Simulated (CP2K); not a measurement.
**GeO (SMILES [O]=[Ge]): r2SCAN/TZV2P-MOLOPT-SCAN-GTH (core potential)**

What is the vertical ionisation energy of GeO at r2SCAN/TZV2P-MOLOPT-SCAN-GTH (core potential)? 

The calculation is run with CP2K 2026.2.

## Step 1: The system as given

GeO: 2 atoms, total charge 0, spin state singlet. SMILES: `[O]=[Ge]`. The coordinates come from a PBE0-D4/def2-TZVP relaxation.

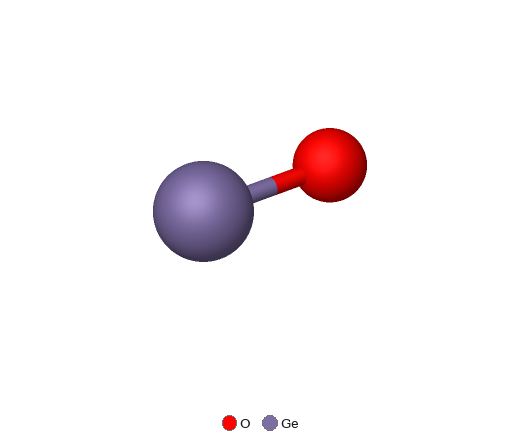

The structure, seen from a chosen angle (oxygen red, germanium purple).

## Step 2: A single-point energy at r2SCAN/TZV2P-MOLOPT-SCAN-GTH (core potential)

Input file molecule.xyz:

```xyz
2

O      0.000000     0.000000    -0.023040
Ge     0.000000     0.000000     1.599530
```

Input file qs.inp:

```
&FORCE_EVAL
    METHOD QS
    &DFT
        BASIS_SET_FILE_NAME BASIS_MOLOPT_UZH
        POTENTIAL_FILE_NAME POTENTIAL_UZH
        CHARGE 0
        MULTIPLICITY 1
        &QS
            METHOD GPW
            EPS_DEFAULT 1.0E-10
        &END QS
        &MGRID
            CUTOFF 550
            REL_CUTOFF 50
            NGRIDS 4
        &END MGRID
        &POISSON
            PERIODIC NONE
            POISSON_SOLVER MULTIPOLE
        &END POISSON
        &SCF
            SCF_GUESS ATOMIC
            EPS_SCF 1.0E-06
            MAX_SCF 100
            ADDED_MOS 3
            &DIAGONALIZATION
                ALGORITHM STANDARD
            &END DIAGONALIZATION
            &MIXING
                METHOD BROYDEN_MIXING
                ALPHA 0.4
                NBUFFER 4
            &END MIXING
        &END SCF
        &XC
            &XC_FUNCTIONAL
                &MGGA_X_R2SCAN
                &END MGGA_X_R2SCAN
                &MGGA_C_R2SCAN
                &END MGGA_C_R2SCAN
            &END XC_FUNCTIONAL
        &END XC
        &PRINT
            &MOMENTS
                PERIODIC F
                REFERENCE COM
                MAX_MOMENT 1
            &END MOMENTS
            &MO ON
                ENERGIES T
                OCCUPATION_NUMBERS T
                NDIGITS 6
                &EACH
                    QS_SCF 0
                &END EACH
                ADD_LAST NUMERIC
            &END MO
            &HIRSHFELD OFF
            &END HIRSHFELD
        &END PRINT
    &END DFT
    &SUBSYS
        &CELL
            ABC [angstrom] 7 7 8.6
            PERIODIC NONE
        &END CELL
        &TOPOLOGY
            COORD_FILE_NAME molecule.xyz
            COORD_FILE_FORMAT XYZ
            &CENTER_COORDINATES
            &END CENTER_COORDINATES
        &END TOPOLOGY
        &KIND O
            BASIS_SET TZV2P-MOLOPT-SCAN-GTH-q6
            POTENTIAL GTH-SCAN-q6
        &END KIND
        &KIND Ge
            BASIS_SET TZV2P-MOLOPT-SCAN-GTH-q4
            POTENTIAL GTH-SCAN-q4
        &END KIND
    &END SUBSYS
&END FORCE_EVAL

&GLOBAL
    PROJECT_NAME qs
    RUN_TYPE ENERGY
    PRINT_LEVEL MEDIUM
&END GLOBAL
```

Run with:

```
$ OMP_NUM_THREADS=1 cp2k.psmp -i qs.inp -o qs.out
```

The program printed:

```text
CP2K| version string:                                       CP2K version 2026.2
[...]
 GLOBAL| Method name                                                        CP2K
[...]
 GLOBAL| Run type                                                         ENERGY
[...]
 DFT| Spin restricted Kohn-Sham (RKS) calculation                            RKS
 DFT| Multiplicity                                                             1
[...]
 DFT| Charge                                                                   0
[...]
 FUNCTIONAL| MGGA_X_R2SCAN:
[...]
 FUNCTIONAL| MGGA_C_R2SCAN:
[...]
 QS| Method:                                                                 GPW
[...]
 QS| Density cutoff [a.u.]:                                                275.0
[...]
 QS| Relative density cutoff [a.u.]:                                        25.0
[...]
                             - Atoms:                                          2
[...]
                             - Spherical basis functions:                     58
[...]
 Number of electrons:                                                         10
[...]
     1 NoMix/Diag. 0.40E+00    1.1     0.44103079       -19.7067132544 -1.97E+01
[...]
    21 Broy./Diag. 0.40E+00    1.3     0.00000065       -19.9180524594  4.47E-06
  *** SCF run converged in    21 steps ***
[...]
  Overlap energy of the core charge distribution:               0.00000087863821
  Self energy of the core charge distribution:                -50.84355774476538
  Core Hamiltonian energy:                                     13.55653337586981
  Hartree energy:                                              21.89279084989501
  Exchange-correlation energy:                                 -4.52381981901391
  Total energy:                                               -19.91805245937626
[...]
                     Mulliken Population Analysis
 #  Atom  Element  Kind  Atomic population                           Net charge
       1     O        1          6.616956                             -0.616956
       2     Ge       2          3.383044                              0.616956
 # Total charge                             10.000000                 -0.000000
[...]
  Dipole moment [Debye]
    X=  0.1813810E-10 Y=  0.1814751E-10 Z=  0.3313487E+01  Total=      3.3134869
 ENERGY| Total FORCE_EVAL ( QS ) energy [hartree]            -19.918052459376263
[...]
```

Wall time 26 s (1 thread of Arm Neoverse V1, shared host); peak memory 0.85 GiB.

## Step 3: The doublet cation

Input file gas.inp:

```
&GLOBAL
    PROJECT_NAME gas
    RUN_TYPE ENERGY
    PRINT_LEVEL MEDIUM
&END

&FORCE_EVAL
    METHOD QS
    &DFT
        BASIS_SET_FILE_NAME BASIS_MOLOPT_UZH
        POTENTIAL_FILE_NAME POTENTIAL_UZH
        CHARGE 1
        MULTIPLICITY 2
        SPIN_POLARIZED T
        # Quickstep
        &QS
            METHOD GPW
            EPS_DEFAULT 1.0E-10
        &END
        &MGRID
            CUTOFF 550
            REL_CUTOFF 50
            NGRIDS 4
        &END
        # no periodic images
        &POISSON
            PERIODIC NONE
            POISSON_SOLVER MULTIPOLE
        &END
        # SCF settings
        &SCF
            SCF_GUESS ATOMIC
            EPS_SCF 1.0E-06
            MAX_SCF 50
            &OT
                MINIMIZER DIIS
                PRECONDITIONER FULL_SINGLE_INVERSE
            &END
            &OUTER_SCF
                EPS_SCF 1.0E-06
                MAX_SCF 8
            &END
        &END
        &XC
            &XC_FUNCTIONAL
                &MGGA_X_R2SCAN
                &END
                &MGGA_C_R2SCAN
                &END
            &END
        &END
        &PRINT
            &MOMENTS
                PERIODIC F
                REFERENCE COM
                MAX_MOMENT 1
            &END
            &MO_CUBES
                NLUMO 5
                NHOMO -1
                WRITE_CUBE F
            &END
            &HIRSHFELD OFF
            &END
        &END
    &END
    &SUBSYS
        # vacuum box
        &CELL
            ABC 7 7 8.6
            PERIODIC NONE
        &END
        &COORD
            UNIT bohr
            O      0.0000000     0.0000000    -0.0435393
            Ge     0.0000000     0.0000000     3.0226736
        &END
        &TOPOLOGY
            &CENTER_COORDINATES
            &END
        &END
        &KIND O
            BASIS_SET TZV2P-MOLOPT-SCAN-GTH-q6
            POTENTIAL GTH-SCAN-q6
        &END
        &KIND Ge
            BASIS_SET TZV2P-MOLOPT-SCAN-GTH-q4
            POTENTIAL GTH-SCAN-q4
        &END
    &END
&END
```

Run with:

```
$ OMP_NUM_THREADS=1 cp2k.psmp -i gas.inp -o gas.out
```

The program printed:

```text
CP2K| version string:                                       CP2K version 2026.2
[...]
 GLOBAL| Method name                                                        CP2K
[...]
 GLOBAL| Run type                                                         ENERGY
[...]
 DFT| Spin unrestricted (spin-polarized) Kohn-Sham calculation               UKS
 DFT| Multiplicity                                                             2
[...]
 DFT| Charge                                                                   1
[...]
 FUNCTIONAL| MGGA_X_R2SCAN:
[...]
 FUNCTIONAL| MGGA_C_R2SCAN:
[...]
 QS| Method:                                                                 GPW
[...]
 QS| Density cutoff [a.u.]:                                                275.0
[...]
 QS| Relative density cutoff [a.u.]:                                        25.0
[...]
                             - Atoms:                                          2
[...]
                             - Spherical basis functions:                     58
[...]
 Number of electrons:                                                          5
[...]
     1 OT DIIS     0.80E-01    2.2     0.08111157       -19.1267914432 -1.91E+01
[...]
    36 OT DIIS     0.80E-01    2.4     0.00000100       -19.5115116657 -1.27E-08
  *** SCF run converged in    36 steps ***
[...]
  Overlap energy of the core charge distribution:               0.00000087863848
  Self energy of the core charge distribution:                -50.84355774476538
  Core Hamiltonian energy:                                     13.28354411271768
  Hartree energy:                                              22.29056840207560
  Exchange-correlation energy:                                 -4.24206731440239
  Total energy:                                               -19.51151166573601
[...]
                     Mulliken Population Analysis
 #  Atom  Element  Kind  Atomic population (alpha,beta) Net charge  Spin moment
       1     O        1         3.508005     2.806368    -0.314373     0.701638
       2     Ge       2         1.491995     1.193632     1.314373     0.298362
 # Total charge and spin        5.000000     4.000000     1.000000     1.000000
[...]
  Dipole moment [Debye]
    X=  0.1268023E-03 Y= -0.3196515E-03 Z=  0.2820130E+01  Total=      2.8201303
[...]
 HOMO - LUMO gap [eV] :    1.724985
 ENERGY| Total FORCE_EVAL ( QS ) energy [hartree]            -19.511511665736009
[...]
```

Wall time 5.6 min (1 thread of Arm Neoverse V1, shared host); peak memory 0.78 GiB.

## Step 4: Results

At r2SCAN/TZV2P-MOLOPT-SCAN-GTH (core potential):

| quantity | value |
| --- | --- |
| singlet GeO: total energy | -19.91805 Eh |
| singlet GeO: dipole moment | 3.31 D |
| singlet GeO: HOMO energy | -7.55 eV |
| singlet GeO: LUMO energy | -2.72 eV |
| singlet GeO: HOMO–LUMO gap | 4.84 eV |
| doublet cation: total energy | -19.51151 Eh |
| doublet cation: HOMO energy (highest over α and β) | -16.06 eV |
| doublet cation: LUMO energy (lowest over α and β) | -14.34 eV |
| doublet cation: ⟨S²⟩ | 0.766 |
| vertical ionisation energy (to the doublet cation) | 11.063 eV |

**Reading.** Removing an electron at fixed nuclei costs 11.06 eV (1067 kJ/mol). The negative HOMO energy of the first species, 7.55 eV, lies 3.51 eV below that difference.
